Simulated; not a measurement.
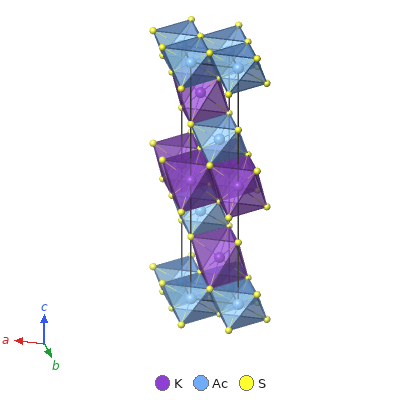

KAcS2, space group R-3m (No. 166), a = 4.436 Å, b = 4.436 Å, c = 22.151 Å, α = 90.00°, β = 90.00°, γ = 120.00°. Origin: the geometry relaxed at fixed volume with DFT r2SCAN, scalar-relativistic, plane waves, PAW; the starting structure was generated, so it need not be a known form of this composition. Forms under 0.4 % of the area are left out.

### Estimate the growth shape by the BFDH rule (face distance proportional to 1/d, absences counted).

The forms computed, by share of the surface:

```csv
form,faces,d (Å),share of area (%)
{003},2,7.384,45.2
{101},6,3.785,37.1
{012},6,3.630,17.7
```

Widths along a, b and c stand as 1.00 : 1.00 : 0.44.

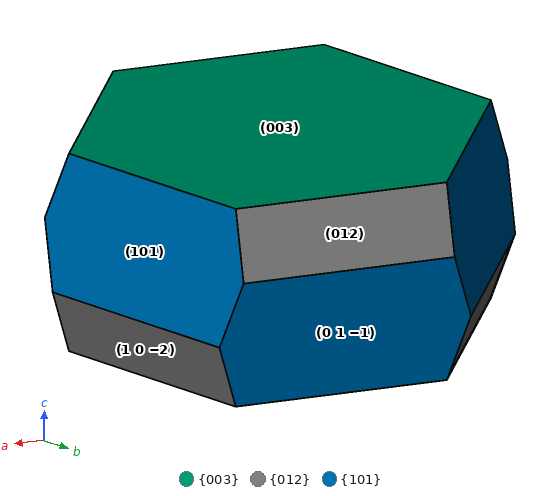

The computed shape, faces indexed. The rule is geometric and ignores bonding and growth conditions.

The r2SCAN fixed-volume relaxation behind this (4 atoms in its input) took 45 s of wall time on 4 threads of Arm Neoverse N1, with a peak memory of 1.3 GiB. The host was shared with other jobs. The program was a development build.
